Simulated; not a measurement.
## Geometry relaxation of WH4O2F4 (part 1 of 2)

System: WH4O2F4.
Method: RKS B3LYP-D4/def2-SVP.

The input holds or restrains some coordinates. It belongs to a series of runs on one base structure; here: pulled along the bonds that form and break, towards end B. Figures and captions count atoms from 1; the log counts them from 0 in places.

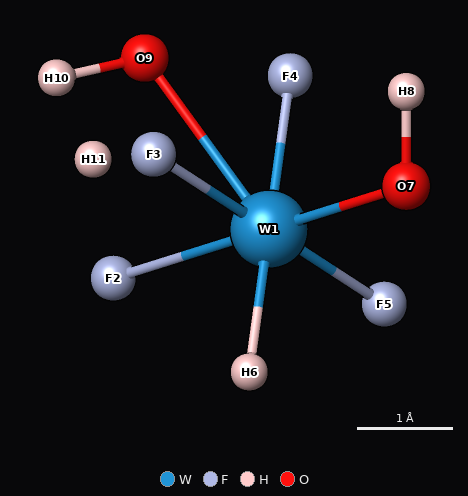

The structure as given in the input (ball-and-stick view, seen at a tilt; atoms are numbered from 1 in the order of the input). Sticks mark near contacts. Bond lengths as drawn: F–W 1.85 to 2.20 Å, H–O 1.01 Å, H–W 1.72 Å and O–W 1.94 to 2.24 Å.

Summary:

| quantity | value |
| --- | --- |
| outcome | converged under the restraints of the input |
| total energy | −16846.6832 eV |
| mean-field energy | −16846.3086 eV |
| largest force (length of the vector) at the end, held atoms and coordinates included | 0.451 eV/Å |
| hardware | 4 threads of Arm Neoverse V1, 24 GiB of memory available, shared host |
| wall time | 46 s (CPU time 2.9 min) |
| peak memory | 0.41 GiB |

Input file:
```yaml
crystal:
  periodic: [false, false, false]
  atoms:
    - { symbol: W, position_ang: [0.0, 0.0, 0.0] }
    - { symbol: F, position_ang: [0.0, 0.0, 2.2] }
    - { symbol: F, position_ang: [1.85, 0.0, 0.0] }
    - { symbol: F, position_ang: [0.0, 1.85, 0.0] }
    - { symbol: F, position_ang: [-1.85, 0.0, 0.0] }
    - { symbol: H, position_ang: [0.0, -1.72, 0.0] }
    - { symbol: O, position_ang: [0.0, 0.0, -1.94] }
    - { symbol: H, position_ang: [0.5278, 0.7924, -2.2771] }
    - { symbol: O, position_ang: [1.4721, 1.5335, 0.7063] }
    - { symbol: H, position_ang: [2.2027, 1.0805, 1.2365] }
    - { symbol: H, position_ang: [0.8771, 0.9137, 1.8599] }
basis:
  gaussian: { orbitals: def2-SVP }
hamiltonian:
  xc: b3lyp
  dispersion: d4
relax:
  f_tol: 0.15
  max_steps: 25
  restrain:
    - { distance: [0, 8], at: 1.94, k: 30.0 }
    - { distance: [10, 1], at: 0.92, k: 30.0 }
    - { distance: [0, 1], at: 3.05, k: 30.0 }
    - { distance: [10, 8], at: 2.21, k: 30.0 }
output:
  orbitals: {}
```

Command:
```bash
dft run input.yaml --threads 4 --pin off --max-ram 5120MiB --backend cpu --events-out ev --progress --plain --runs-dir out
```

Log:
```
The last accepted step is kept in [file] (removed where the run ends without a failure and the disk answers)
Engine: dft, aarch64-unknown-linux-gnu
Functional definition: B3LYP
  parameter a0 = 0.2
  parameter ax = 0.72
  parameter ac = 0.81
  exchange = (1 - a0 - ax)*slater_x + ax*b88_x + a0*exact_x
  correlation = (1 - ac)*vwn_rpa_c + ac*lyp_c
1413 factors; integrals over basis functions are off by at most 3.4e-4 eV
mean field evaluation 1: about -16814.5127 eV, gradient 1.1e2 eV
mean field evaluation 2: about -16481.5575 eV, gradient 3.6e2 eV
mean field evaluation 4: about -16821.6923 eV, gradient 8.9e1 eV
mean field evaluation 8: about -16836.6953 eV, gradient 7.3e-1 eV
mean field evaluation 16: about -16836.8043 eV, gradient 1.2e-2 eV
mean field -16836.80428199 eV, -618.7411449673 hartree, gradient 2.2e-5 eV, S^2 0.000000; 0 other end points of the search recorded, 0 dependent functions left out
the calculation of the forces begins
reference -16836.80460451 eV, -618.7411568197 hartree; 35, 35 occupied and 101, 101 virtual orbitals, 1413 factors
relax step   1: F+E_penalty+E_count = -16837.20605550 eV  Δ(F+E_penalty+E_count) = +0.000e0 eV  max|allowed force component| = 1.390e1 eV/Å  E_restraint = 23.41625029 eV  max|allowed force component, restraints' pulls added| = 2.422e1 eV/Å  Δτ_max = 0.0000 Å  (40 SCF iters, accepted)
  distance W 0 - O 8 = 2.2400 Å
  distance H 10 - F 1 = 1.3114 Å
  distance W 0 - F 1 = 2.2000 Å
  distance H 10 - O 8 = 1.4384 Å
these checks for a lower state are left out or cut short: starts, cluster_reference, orbital_swaps, neighbouring_geometries, increment
1413 factors; integrals over basis functions are off by at most 4.5e-4 eV
mean field evaluation 32: about -16839.4032 eV, gradient 1.8e-3 eV
mean field -16839.40322078 eV, -618.8366542062 hartree, gradient 1.9e-5 eV, S^2 0.000000; 0 other end points of the search recorded, 0 dependent functions left out
[... from here on the field's lines of each further geometry are left out, up to the last ...]
relax step   2: F+E_penalty+E_count = -16839.79353637 eV  Δ(F+E_penalty+E_count) = -2.587e0 eV  max|allowed force component| = 8.554e0 eV/Å  E_restraint = 11.08109797 eV  max|allowed force component, restraints' pulls added| = 1.543e1 eV/Å  Δτ_max = 0.1946 Å  (51 SCF iters, accepted)
relax step   3: F+E_penalty+E_count = -16841.49870132 eV  Δ(F+E_penalty+E_count) = -1.705e0 eV  max|allowed force component| = 6.829e0 eV/Å  E_restraint = 3.73177110 eV  max|allowed force component, restraints' pulls added| = 9.177e0 eV/Å  Δτ_max = 0.1948 Å  (49 SCF iters, accepted)
relax step   4: F+E_penalty+E_count = -16843.64080385 eV  Δ(F+E_penalty+E_count) = -2.142e0 eV  max|allowed force component| = 3.358e0 eV/Å  E_restraint = 0.54174006 eV  max|allowed force component, restraints' pulls added| = 4.263e0 eV/Å  Δτ_max = 0.1982 Å  (43 SCF iters, accepted)
relax step   5: F+E_penalty+E_count = -16845.23365322 eV  Δ(F+E_penalty+E_count) = -1.593e0 eV  max|allowed force component| = 1.607e0 eV/Å  E_restraint = 0.03004454 eV  max|allowed force component, restraints' pulls added| = 1.179e0 eV/Å  Δτ_max = 0.1948 Å  (38 SCF iters, accepted)
relax step   6: F+E_penalty+E_count = -16845.86482187 eV  Δ(F+E_penalty+E_count) = -6.312e-1 eV  max|allowed force component| = 1.302e0 eV/Å  E_restraint = 0.03199022 eV  max|allowed force component, restraints' pulls added| = 2.326e0 eV/Å  Δτ_max = 0.1948 Å  (40 SCF iters, accepted)
relax step   7: F+E_penalty+E_count = -16846.15451893 eV  Δ(F+E_penalty+E_count) = -2.897e-1 eV  max|allowed force component| = 8.831e-1 eV/Å  E_restraint = 0.01188339 eV  max|allowed force component, restraints' pulls added| = 1.219e0 eV/Å  Δτ_max = 0.2000 Å  (40 SCF iters, accepted)
relax step   8: F+E_penalty+E_count = -16846.34013380 eV  Δ(F+E_penalty+E_count) = -1.856e-1 eV  max|allowed force component| = 9.329e-1 eV/Å  E_restraint = 0.00090035 eV  max|allowed force component, restraints' pulls added| = 9.329e-1 eV/Å  Δτ_max = 0.1957 Å  (40 SCF iters, accepted)
relax step   9: F+E_penalty+E_count = -16846.46367327 eV  Δ(F+E_penalty+E_count) = -1.235e-1 eV  max|allowed force component| = 8.341e-1 eV/Å  E_restraint = 0.00775337 eV  max|allowed force component, restraints' pulls added| = 8.341e-1 eV/Å  Δτ_max = 0.1947 Å  (41 SCF iters, accepted)
relax step  10: F+E_penalty+E_count = -16846.60075088 eV  Δ(F+E_penalty+E_count) = -1.371e-1 eV  max|allowed force component| = 7.256e-1 eV/Å  E_restraint = 0.00304783 eV  max|allowed force component, restraints' pulls added| = 6.598e-1 eV/Å  Δτ_max = 0.1996 Å  (40 SCF iters, accepted)
relax step  11: F+E_penalty+E_count = -16846.65607175 eV  Δ(F+E_penalty+E_count) = -5.532e-2 eV  max|allowed force component| = 4.811e-1 eV/Å  E_restraint = 0.00392001 eV  max|allowed force component, restraints' pulls added| = 4.811e-1 eV/Å  Δτ_max = 0.1999 Å  (39 SCF iters, accepted)
relax step  12: F+E_penalty+E_count = -16846.62379770 eV  Δ(F+E_penalty+E_count) = +3.227e-2 eV  max|allowed force component| = 1.116e0 eV/Å  E_restraint = 0.01047735 eV  max|allowed force component, restraints' pulls added| = 1.116e0 eV/Å  Δτ_max = 0.1950 Å  (34 SCF iters, rejected (line search))
the calculation of the forces begins
reference -16846.30859077 eV, -619.0904218728 hartree; 35, 35 occupied and 101, 101 virtual orbitals, 1414 factors
relax step  13: F+E_penalty+E_count = -16846.68290132 eV  Δ(F+E_penalty+E_count) = -2.683e-2 eV  max|allowed force component| = 3.589e-1 eV/Å  E_restraint = 0.00383062 eV  max|allowed force component, restraints' pulls added| = 7.583e-2 eV/Å  Δτ_max = 0.0975 Å  (34 SCF iters, accepted)
  distance W 0 - O 8 = 1.9270 Å
  distance H 10 - F 1 = 0.9280 Å
  distance W 0 - F 1 = 3.0468 Å
  distance H 10 - O 8 = 2.2065 Å
1414 factors; integrals over basis functions are off by at most 9.4e-4 eV
mean field evaluation 128: about -16846.0057 eV, gradient 1.1e1 eV
```

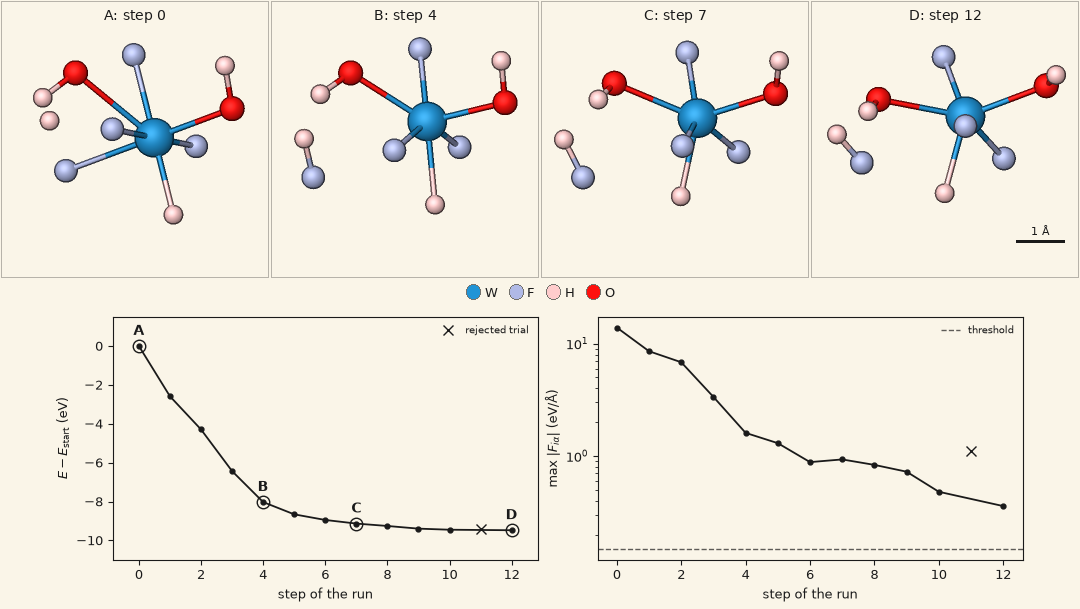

Frames of the restrained relaxation (ball-and-stick view, seen at a tilt) above the curves, on which the letters mark them (the first geometry is step 0 here and step 1 in the log).

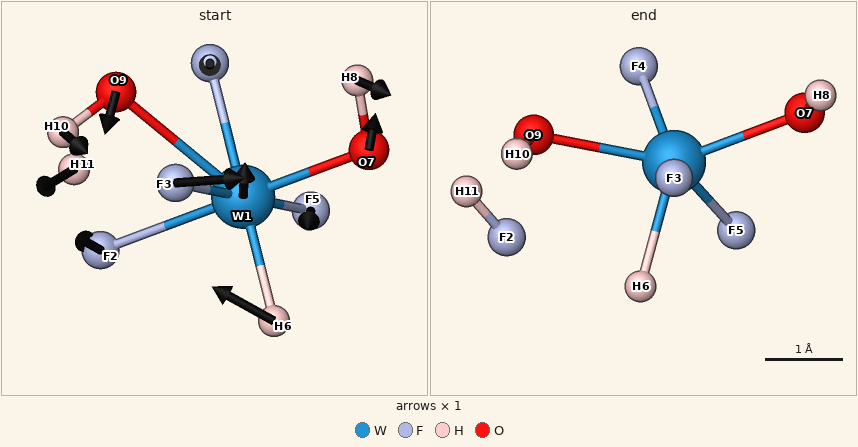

Before (left) and after (right) the restrained relaxation, at one scale (ball-and-stick view, seen at a tilt). The black arrows give the displacements, at true length. The largest moves after the best rigid fit, 1.07 Å, are those of F3 and H11. By element the largest moves are F 1.07 Å, H 1.06 Å, O 0.59 Å, W 0.52 Å. Among the contacts that change: W1–F2 2.200 → 3.047 Å, F2–H11 1.311 → 0.928 Å, W1–O9 2.240 → 1.927 Å, W1–F3 1.850 → 1.925 Å. New bonds form: F2–H11 (1.31 → 0.93 Å). Bonds break: W1–F2 (2.20 → 3.05 Å). Among the angles that change: F3–W1–F4 90.0° → 140.4°, F4–W1–H6 180.0° → 131.1°, H6–W1–O9 133.2° → 84.4°. Over 12 geometry steps the energy falls by 9.477 eV. The largest force component goes from 14 to 0.36 eV/Å. The line search rejected the trial step at point 11 (counted from 0) and went back. (Atoms are counted from 1 in the order of the input.)

```
mean field -16846.30826695 eV, -619.0904099726 hartree, gradient 1.4e-5 eV, S^2 0.000000; 1 other end points of the search recorded, 0 dependent functions left out
the calculation of the forces begins
reference -16846.30859077 eV, -619.0904218728 hartree; 35, 35 occupied and 101, 101 virtual orbitals, 1414 factors
Total energy: -16846.68322515 eV, -619.1041894321 hartree
Atom 0 at     0.259848     0.358563    -0.275203 Å, force     0.190609     0.196409     0.358885 eV/Å
Atom 1 at    -0.454095     0.373344     2.686747 Å, force    -0.128431    -0.123759    -0.057267 eV/Å
Atom 2 at     1.927443    -0.252477    -1.017279 Å, force    -0.019378    -0.019662    -0.020855 eV/Å
Atom 3 at    -0.582344     1.938129     0.275521 Å, force    -0.002134     0.007313    -0.032148 eV/Å
Atom 4 at    -1.444071    -0.374502    -0.081795 Å, force     0.022765     0.003064    -0.004493 eV/Å
Atom 5 at     0.504011    -1.111630     0.529731 Å, force     0.031109    -0.025176    -0.013377 eV/Å
Atom 6 at    -0.073217     0.447974    -2.124947 Å, force     0.074788     0.023118    -0.047077 eV/Å
Atom 7 at     0.659476     0.410831    -2.761827 Å, force    -0.075826    -0.034504     0.063117 eV/Å
Atom 8 at     1.568238     1.037206     0.966160 Å, force    -0.293520    -0.154172    -0.116201 eV/Å
Atom 9 at     2.454161     0.659445     0.846858 Å, force     0.008859     0.023265     0.003799 eV/Å
Atom 10 at     0.260249     0.963217     2.741634 Å, force     0.191158     0.104103    -0.134381 eV/Å
Dipole moment:     0.765103     0.088709    -0.228630 e Å
```

Trajectory as extended XYZ (Å, eV, eV/Å), 13 frames, from step=1 to step=13:
```
11
Properties=species:S:1:pos:R:3:forces:R:3 step=1 energy=-16837.20606
W     0.0000    0.0000    0.0000   -0.0400   0.3472  -1.5596
F     0.0000    0.0000    2.2000    1.3015   1.1839  -2.0407
F     1.8500    0.0000    0.0000    3.0795 -10.3245  -5.7439
F     0.0000    1.8500    0.0000  -10.4057   4.6395  -5.7231
F    -1.8500    0.0000    0.0000    0.0589  -0.3794   0.4393
H     0.0000   -1.7200    0.0000   -0.0064  -0.5834   0.4380
O     0.0000    0.0000   -1.9400    1.0388   1.2705   1.7477
H     0.5278    0.7924   -2.2771   -0.8424  -1.2898   0.1741
O     1.4721    1.5335    0.7063    5.5038   2.8282  13.8961
H     2.2027    1.0805    1.2365    0.9343   1.4073  -0.7772
H     0.8771    0.9137    1.8599   -0.6223   0.9006  -0.8504
11
Properties=species:S:1:pos:R:3:forces:R:3 step=2 energy=-16839.79354
W     0.0474    0.0612   -0.1269    1.2473   1.2714   1.0888
F     0.0402    0.0400    2.3587    2.1809   2.2236  -2.3505
F     1.8884   -0.0965   -0.0628    2.3167  -8.1665  -3.9623
F    -0.0906    1.9052   -0.0597   -7.7944   3.2729  -3.2976
F    -1.8338   -0.0027    0.0017    0.9176  -0.3277   0.3881
H     0.0008   -1.7208    0.0039   -0.2257   0.4413   0.7423
O     0.0077    0.0081   -1.9507    0.7822   0.8063  -0.3283
H     0.5241    0.7864   -2.2815   -0.3275  -0.5877  -0.4785
O     1.5036    1.5491    0.6798    2.5153   1.0611   8.5541
H     2.2174    1.0936    1.2227    0.1235   1.0337  -1.0250
H     0.7745    0.8267    2.0005   -1.7359  -1.0285   0.6689
```
